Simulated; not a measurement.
**Run report: Ge₄H, single-point calculation**

Ge₄H (slab, 10 atoms in the cell), computed with DFT PBE+D3(BJ), scalar-relativistic, plane waves, PAW, PAW set soft_1, no spin polarisation.

Figures and captions count atoms from 1; the log counts them from 0 in places.

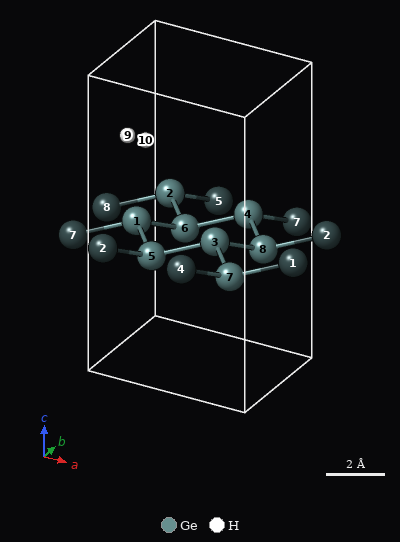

Figure 1. The structure (ball-and-stick view of the cell of the calculation, with the vacuum cut short, seen slightly off an axis; neighbours outside the cell are drawn fainter; atoms are numbered from 1 in the order of the input). An atom can appear more than once, as a periodic image.

## Input file
```yaml
crystal:
  lattice:
    - [8.0453790286, 0.0, 0.0]
    - [-4.0226895143, 6.9675026219, 0.0]
    - [0.0, 0.0, 18.6842610465]
  atoms:
    - { symbol: Ge, position: [0.1666666667, 0.3333333333, 0.2507062514] }
    - { symbol: Ge, position: [0.1666666667, 0.8333333333, 0.2507062514] }
    - { symbol: Ge, position: [0.6666666667, 0.3333333333, 0.2507062514] }
    - { symbol: Ge, position: [0.6666666667, 0.8333333333, 0.2507062514] }
    - { symbol: Ge, position: [0.3333333333, 0.1666666667, 0.2140839282] }
    - { symbol: Ge, position: [0.3333333333, 0.6666666667, 0.2140839282] }
    - { symbol: Ge, position: [0.8333333333, 0.1666666667, 0.2140839282] }
    - { symbol: Ge, position: [0.8333333333, 0.6666666667, 0.2140839282] }
    - { symbol: H, position: [0.1095531362, 0.3333333333, 0.4112691975] }
    - { symbol: H, position: [0.2237801971, 0.3333333333, 0.4112691975] }
basis:
  ecutwfc: 420
kpoints:
  mp_grid: { grid: [6, 6, 1] }
hamiltonian:
  xc: pbe
  pseudopotentials: { kind: paw, paw: { folder: soft_1 } }
  dispersion: d3bj
scf:
  occupations: { method: gaussian, width: 0.1 }
output:
  forces: true
  eigenvalues: true
  write_density: true
  write_potential: true
  elf: true
  volumetric_format: npy
efield:
  axis: 3
  dipole_correction: true
  ramp_width: 0.04
```

Command:
```bash
dft run input.yaml --threads 2 --pin off --max-ram 6144MiB --backend cpu --events-out ev --progress --plain --runs-dir out
```

## Log
```
Engine: dft, aarch64-unknown-linux-gnu
Pseudopotentials: kind: paw
Pseudopotential: Ge, paw, valence charge 14, recommended cutoff 420 eV (normal), [file]
Pseudopotential: H, paw, valence charge 1, recommended cutoff 420 eV (normal), [file]
Functional definition: PBE
  parameter kappa = 0.804
  parameter beta = 0.06672455060314922
  exchange = pbe_x(kappa = kappa, mu = beta*pi^2/3)
  correlation = pbe_c(beta = beta)
Crystal: 10 atoms, lattice volume = 1047.369 Å³
Basis set: ecut = 420 eV, 20493 PW (Γ), exchange–correlation on 108×108×250 points (8 copies of the dense FFT grid, shifted against one another)
Bands: 69, of which v1, the nominal top of the filled ones, is band 57 counted from 1 (56 counted from 0)
Symmetry: 2 space group operations
Space group: Cm (ITA 8), of the structure as read, at distance tolerance 1.0e-4 Å
k-points: 13 of 36 (time reversal used)
Non-local potential: Ge, projectors of the file, l = 0: 2, l = 1: 2, l = 2: 3, l = 3: 1
Non-local potential: H, projectors of the file, l = 0: 2, l = 1: 1
PAW form: soft (Blöchl's): semilocal exchange-correlation on the pseudo side does not see the compensation charge
PAW one-centre angular grid: Ge, 590 points (default); XC on 64 Gauss nodes
PAW one-centre angular grid: H, 110 points (default); XC on 64 Gauss nodes
Initial wavefunctions: pseudopotential atomic-orbital guess
Functional: x = pbe(κ = 0.804, μ = 0.2195149727645171), c = pbe(β = 0.06672455060314922)
iter 1 solved again at ethr=2.65e-3 eV; its pass at ethr=3.10e-3 eV (dr2=3.02e0 eV) is discarded
SCF iter   1: F=—  HF=-34389.631797 eV  |F-HF|=—  |Δ(HF+E_count)|=         —  Δρ=1.66e-2  dr2=3.05e0  ethr=2.65e-3  p=0.000 e·Å  D=1.58e-6 V/Å  ΔV_dip=-0.00 eV  dr2_dipole=1.87e-5  V_vac-E_F(+/−)=5.55/5.55 eV  ⟨swp⟩=1.2  Hψ=4971  notcnv=0
efield: sawtooth ramp at fractional position 0.7927 (placed from the atoms, in the widest stretch of the axis that holds none; the zero of the levels goes with the place), width 0.0400; the density the first Hamiltonian is built on has a dipole p = 0.000 e·Å; the dipole correction subtracts the counter field D = 1.58e-6 V/Å, which shifts the + side's vacuum level by -0.00 eV against the − side's; the planar-averaged density in the ramp window peaks in size at 8.2e-7 e/Å³
preconditioner: auto → LDOS  [metal: Δε(μ)=0.012 eV  Ē_g=8.053 eV  σ=0.100 eV  W_gap=0.07  n_scr=124 (ndim 8)  ℏωp=6.7 eV  f_vac=0.705  D(μ)=1.25/eV (n_scr^D=2)  β→1.0]
SCF iter   2: F=—  HF=-34388.860751 eV  |F-HF|=—  |Δ(HF+E_count)|=   7.71e-1  Δρ=4.34e-3  dr2=2.54e-1  ethr=2.65e-3  p=0.036 e·Å  D=6.23e-3 V/Å  ΔV_dip=-0.12 eV  dr2_dipole=6.34e-5  V_vac-E_F(+/−)=4.16/4.28 eV  ⟨swp⟩=4.5  Hψ=2216  notcnv=0  defer=54
SCF iter   3: F=—  HF=-34388.767232 eV  |F-HF|=—  |Δ(HF+E_count)|=   9.35e-2  Δρ=7.41e-4  dr2=7.92e-3  ethr=2.23e-4  p=0.035 e·Å  D=6.10e-3 V/Å  ΔV_dip=-0.11 eV  dr2_dipole=7.52e-5  V_vac-E_F(+/−)=4.41/4.52 eV  ⟨swp⟩=2.2  Hψ=1354  notcnv=0  defer=68
SCF iter   4: F=—  HF=-34388.765019 eV  |F-HF|=—  |Δ(HF+E_count)|=   2.21e-3  Δρ=1.35e-4  dr2=4.69e-4  ethr=6.95e-6  p=0.027 e·Å  D=4.70e-3 V/Å  ΔV_dip=-0.09 eV  dr2_dipole=4.11e-5  V_vac-E_F(+/−)=4.39/4.48 eV  ⟨swp⟩=2.0  Hψ=1051  notcnv=0  defer=68
SCF iter   5: F=—  HF=-34388.765061 eV  |F-HF|=—  |Δ(HF+E_count)|=   4.27e-5  Δρ=7.50e-5  dr2=2.85e-4  ethr=4.12e-7  p=0.033 e·Å  D=5.76e-3 V/Å  ΔV_dip=-0.11 eV  dr2_dipole=3.01e-5  V_vac-E_F(+/−)=4.38/4.48 eV  ⟨swp⟩=3.0  Hψ=1777  notcnv=0  defer=68
SCF iter   6: F=—  HF=-34388.765011 eV  |F-HF|=—  |Δ(HF+E_count)|=   5.06e-5  Δρ=2.18e-5  dr2=2.28e-5  ethr=2.50e-7  p=0.031 e·Å  D=5.41e-3 V/Å  ΔV_dip=-0.10 eV  dr2_dipole=2.55e-6  V_vac-E_F(+/−)=4.38/4.48 eV  ⟨swp⟩=2.0  Hψ=956  notcnv=0  defer=68
SCF iter   7: F=—  HF=-34388.764889 eV  |F-HF|=—  |Δ(HF+E_count)|=   1.22e-4  Δρ=5.94e-6  dr2=1.41e-6  ethr=2.00e-8  p=0.031 e·Å  D=5.29e-3 V/Å  ΔV_dip=-0.10 eV  dr2_dipole=4.24e-8  V_vac-E_F(+/−)=4.38/4.48 eV  ⟨swp⟩=2.0  Hψ=979  notcnv=0  defer=68
SCF iter   8: F=-34388.764889 eV  HF=-34388.764889 eV  |F-HF|=2.96e-8  |Δ(HF+E_count)|=   1.48e-7  Δρ=1.29e-6  dr2=2.14e-8  ethr=8.77e-11  p=0.031 e·Å  D=5.27e-3 V/Å  ΔV_dip=-0.10 eV  dr2_dipole=2.04e-9  V_vac-E_F(+/−)=4.38/4.48 eV  ⟨swp⟩=19.8  Hψ=7745  notcnv=0
SCF 1 converged in 8 iterations: F = -34388.764889 eV  dr2 = 2.14e-8
  greatest PAW one-centre occupation: 0.998 electrons in one spin orbital (limit 2), on the Ge atom at site 7 (counted from 0), in its partial waves of l = 2
WARN: The output density's exchange-correlation potential varies sharply where the density is thin. Do not read a vacuum level from v_tot or v_xc, or from such a field of the output density. On a cell that repeats whose density bears no net charge and no dipole along the vacuum's axis use v_es (v_loc + v_h of the components); under efield.dipole_correction with no amplitude use v_es + v_field, which holds any external_charges[].barrier, or the levels of the report's work_function block, which leave it out; under a non-zero efield.amplitude the vacuum is tilted and has no level; on a cell that repeats and bears such a dipole with no correction it is tilted too, and efield.dipole_correction with no amplitude gives each side of its ramp a level where efield: is served; in a cell that repeats whose density bears a net charge (total_charge, or a fill off its count) it is curved and has none; of a slab under crystal.periodic whose density bears no net charge use v_es, which has a level on each side, short of where the two are joined; of another it falls or rises all the way out and has none; of a slab beside external_charges read slab_vacuum_level instead, which it has where they leave it neutral. The grid or the basis barely resolves most such structure, and the values can differ between equally converged runs; as a rule a tighter scf.convergence.dr2_threshold does not remove it. Where the density itself ripples (under the LDA too) a higher basis.ecutwfc lessens it. The files hold the spikes' plane waves up to the density's cutoff. Files: v_tot_of_output_density and the like, and their columns of v_z.tsv (output.write_potential); v_xc_of_output_density and the like, and their columns of v_comp_z.tsv (output.write_potential_components). Measured: with its Gaussian average of σ = 0.25 Å subtracted twice, the exchange-correlation potential is over 0.1 eV at 650 of the grid points where the equally averaged density (valence and model cores) is under 1e-3 e/Å³, and 0.429 eV at the most among them, at an averaged density of 9.7e-4 e/Å³. The input density's (outcome.potential() and, of a run that writes arrays, v_tot and v_xc) is over 0.1 eV, so measured, at 626 points of its own thin density, 0.430 eV at the most. See output.write_potential in the manual, Limitations
SCF converged after 8 iterations
Free energy (F): -34388.764889 eV
Harris-Foulkes:  -34388.764889 eV  (|F-HF|=2.96e-8)
Internal energy: -34388.758675 eV  (E = F + TS)
E sigma→0 (E₀):  -34388.761782 eV
Entropy (-TS):   -0.006213 eV (-0.621 meV/atom)
Fermi energy:    -2.188023 eV
Dipole field:    D = 0.005246 V/Å  (p = 0.030365 e·Å, saw-weighted, corrected)
Work function:   Φ+ = 4.3798 eV   Φ− = 4.4778 eV
Levels:          The Fermi level and band energies are counted from a zero that moves with the ramp; work functions are not
--- Per-component energies (eV) ---
  E_band       = -2367.492026
  E_kinetic    = 756.185506
  E_local      = -67872.464927  (includes V_loc(G=0)·N_el)
  E_nonlocal   = 1729.155197
  E_hartree    = 32928.518094
  E_xc         = -584.881925
  E_vxc        = -534.264353  (∫ρ·V_xc dr)
  E_paw        = -16091.214778  (= ΣΔE_a)
  E_vpaw       = -2304.001760  (= ΣTr[D̂ρ^β])
  E_aug_tail   = -0.001700  (compensation charges beyond the density's cutoff)
  E_efield     = 0.000080  (sawtooth field / dipole correction)
  E_vefield    = 0.862176  (∫n·V_field dr)
  E_ewald      = 14747.262050
  E_disp       = -1.316273  (pairwise vdW)
  E_smearing   = -0.006213  (= −TS)
  E_closure    = 0.000000  (closes the sum)
  Σ components = -34388.764889   (vs F -34388.764889, Δ=0.00e0)
--- Forces (eV/Å), atoms counted from 1 ---
  atom   1  Ge     0.00000000     0.00335713    -0.09049932
  atom   2  Ge     0.00436178     0.00110002     0.01794421
  atom   3  Ge     0.00000000    -0.00344848     0.02034605
  atom   4  Ge    -0.00436178     0.00110002     0.01794421
  atom   5  Ge     0.00153974    -0.00137451    -0.02249026
  atom   6  Ge     0.00000000     0.00306688    -0.02276268
  atom   7  Ge    -0.00153974    -0.00137451    -0.02249026
  atom   8  Ge     0.00000000     0.00111781     0.00208290
  atom   9  H      3.39396191    -0.00177152     0.05000273
  atom  10  H     -3.39396191    -0.00177152     0.05000273
  max |Σ_I F_I| component: 8.03e-5 eV/Å
--- Band table (eV; the first three rows and the last of 13) ---
  k-point 0: bands = ["-26.7201", "-26.7196", "-26.7136", "-26.7125", "-26.7077", "-26.7075", "-26.6974", "-26.6952", "-26.6951", "-26.6925", "-26.6923", "-26.6452", "-26.6452", "-26.6407", "-26.6139", "-26.6137", "-26.6050", "-26.6033", "-26.6032", "-26.6028", "-26.5694", "-26.5239", "-26.5239", "-26.5214", "-26.5136", "-26.5133", "-26.5108", "-26.4912", "-26.4882", "-26.4879", "-26.4561", "-26.4560", "-26.4224", "-26.4222", "-26.4070", "-26.4067", "-26.4052", "-26.3654", "-26.3651", "-26.3611", "-13.5033", "-11.4571", "-11.4428", "-11.4424", "-9.6162", "-9.6010", "-9.5999", "-7.6737", "-5.6728", "-4.1891", "-4.1870", "-4.1827", "-3.3655", "-3.3628", "-3.3188", "-2.6368", "-2.6357", "-1.6051", "-1.5253", "-1.5125", "-1.4716", "-0.5310", "-0.5288", "-0.5194", "0.2216", "1.6707", "1.7093", "1.8059", "1.9774"]
  k-point 1: bands = ["-26.7250", "-26.7227", "-26.7154", "-26.7131", "-26.7090", "-26.7058", "-26.6990", "-26.6972", "-26.6947", "-26.6918", "-26.6887", "-26.6524", "-26.6411", "-26.6309", "-26.6137", "-26.6127", "-26.6055", "-26.6028", "-26.5973", "-26.5950", "-26.5653", "-26.5248", "-26.5236", "-26.5217", "-26.5144", "-26.5131", "-26.5102", "-26.4950", "-26.4904", "-26.4890", "-26.4647", "-26.4646", "-26.4190", "-26.4187", "-26.4143", "-26.4117", "-26.4046", "-26.3666", "-26.3571", "-26.3549", "-13.4267", "-11.7702", "-11.4854", "-11.4767", "-9.5121", "-9.5012", "-9.1492", "-7.6708", "-5.7279", "-4.5906", "-4.5902", "-4.1136", "-3.5732", "-3.4992", "-3.2637", "-3.2281", "-2.7973", "-1.4551", "-1.4236", "-1.2600", "-0.7415", "-0.3966", "-0.0025", "0.0048", "0.2517", "1.6093", "1.7197", "2.0146", "2.0405"]
  k-point 2: bands = ["-26.7320", "-26.7292", "-26.7151", "-26.7149", "-26.7100", "-26.7058", "-26.7046", "-26.7016", "-26.6931", "-26.6899", "-26.6799", "-26.6610", "-26.6322", "-26.6200", "-26.6147", "-26.6126", "-26.6063", "-26.6031", "-26.5795", "-26.5754", "-26.5536", "-26.5301", "-26.5271", "-26.5243", "-26.5174", "-26.5137", "-26.5050", "-26.5025", "-26.4929", "-26.4909", "-26.4806", "-26.4799", "-26.4327", "-26.4325", "-26.4079", "-26.4020", "-26.3985", "-26.3734", "-26.3465", "-26.3450", "-13.1986", "-12.3269", "-11.5466", "-11.5382", "-9.3068", "-9.2935", "-8.2146", "-7.6537", "-6.1279", "-5.1756", "-5.1747", "-4.2667", "-3.9828", "-3.9005", "-3.2324", "-3.1924", "-3.1659", "-1.2670", "-1.2425", "-0.8212", "-0.1570", "-0.0574", "0.2938", "1.1986", "1.2330", "1.6919", "1.8632", "2.2031", "2.4386"]
  k-point 12: bands = ["-26.7380", "-26.7265", "-26.7175", "-26.7133", "-26.7119", "-26.7087", "-26.7069", "-26.7013", "-26.6959", "-26.6837", "-26.6759", "-26.6663", "-26.6293", "-26.6219", "-26.6176", "-26.6059", "-26.6028", "-26.5968", "-26.5795", "-26.5576", "-26.5446", "-26.5349", "-26.5308", "-26.5298", "-26.5237", "-26.5099", "-26.5034", "-26.5003", "-26.4988", "-26.4911", "-26.4893", "-26.4836", "-26.4542", "-26.4223", "-26.4095", "-26.4064", "-26.3859", "-26.3719", "-26.3552", "-26.3343", "-12.9732", "-12.5342", "-12.1082", "-11.0109", "-9.8592", "-8.4530", "-7.8149", "-7.5804", "-6.6748", "-5.7364", "-4.8405", "-4.3295", "-4.1939", "-3.9749", "-3.6999", "-3.6277", "-2.7100", "-1.6907", "-0.6273", "-0.3371", "0.1246", "0.3240", "0.4125", "1.2595", "1.4635", "1.9311", "2.2597", "2.3813", "2.6095"]
```

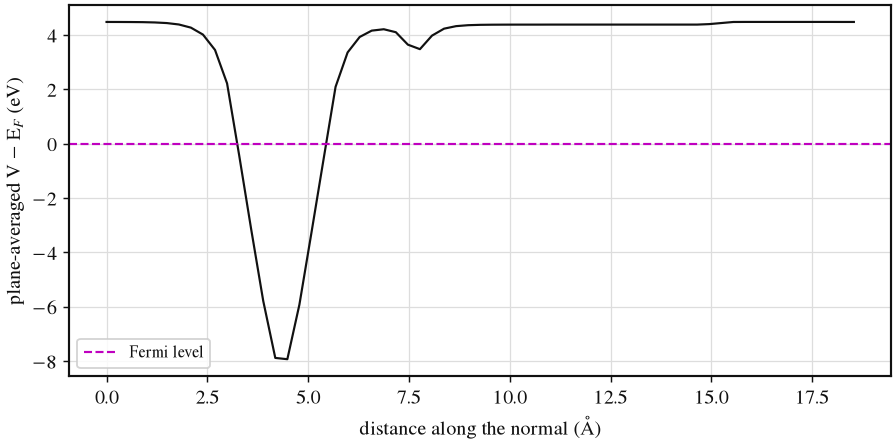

Figure 2. Plane average of the electrostatic potential energy of an electron across the cell, from the Fermi level. The vacuum level lies 4.38 eV above the Fermi level on the upper side and 4.48 eV on the lower.

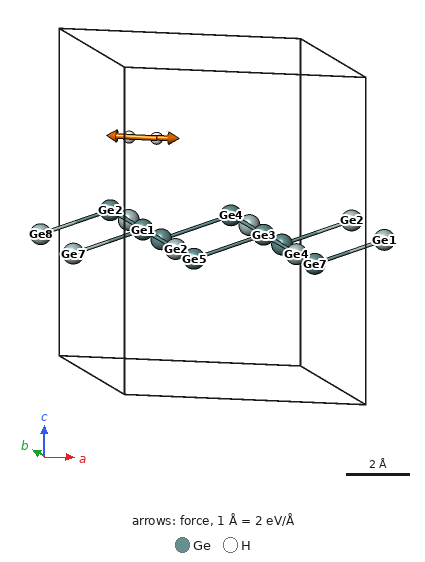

Figure 3. Forces on the atoms as orange arrows (ball-and-stick view of the cell of the calculation, with the vacuum cut short, seen slightly off an axis; neighbours outside the cell are drawn fainter; atoms are numbered from 1 in the order of the input); the smallest are left out. The largest act on H9, H10 (3.39 eV/Å). The geometry is not a stationary point of this energy.

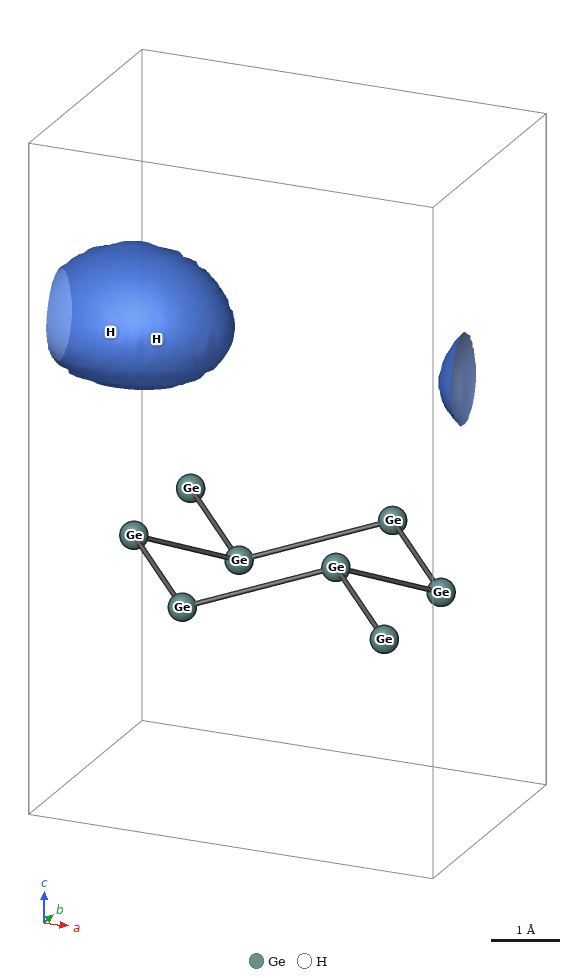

Figure 4. Isosurface of the electron localisation function at 0.9 (blue), seen slightly off an axis. Core shells and regions of very low density are left out. Sticks mark near contacts. The ELF exceeds this value in one joined region spread over several atoms (H), counted in one cell of 10 atoms.  Values along the shortest contacts: Ge–Ge (2.42 Å): the ELF peaks at about 0.75 between the atoms, which marks localised, shared-pair bonding. In a PAW calculation such maps are meaningful between the atoms, not at the nuclei.

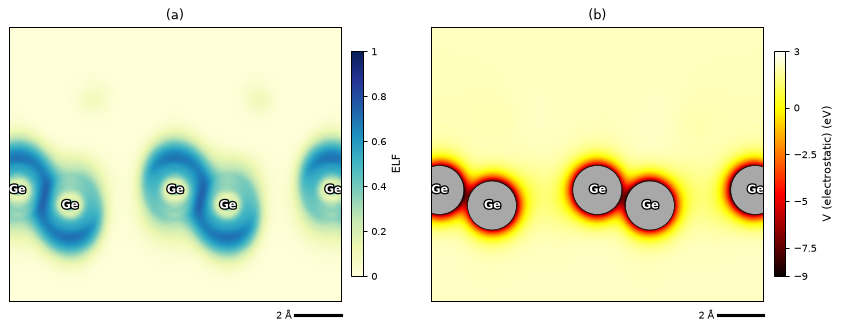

Figure 5. (a) electron localisation function; (b) electrostatic potential (local pseudopotential plus Hartree) felt by an electron on the (110) plane of the calculation cell, a cut from vacuum to vacuum. Grey discs, where drawn, cover atomic cores. Atoms in the plane: Ge. The strong features right at Ge lie inside the PAW spheres (semicore, d or f shells) and say nothing about bonding.

## Summary

- outcome: converged
- electrons treated: 114
- free energy: −34388.7649 eV
- work function, top face: 4.38 eV
- work function, bottom face: 4.48 eV
- Fermi energy: −2.188 eV
- gap on the k-point mesh: 0.02 eV
- work function (upper face): 4.38 eV
- largest force (length of the vector): 3.394 eV/Å
- hardware: 2 threads of Arm Neoverse N1, 98 GiB of memory available, shared host
- wall time: 97 s (CPU time 3.2 min)
- peak memory: 1.5 GiB

The program warns: the exchange-correlation potential is rough where the density is thin.
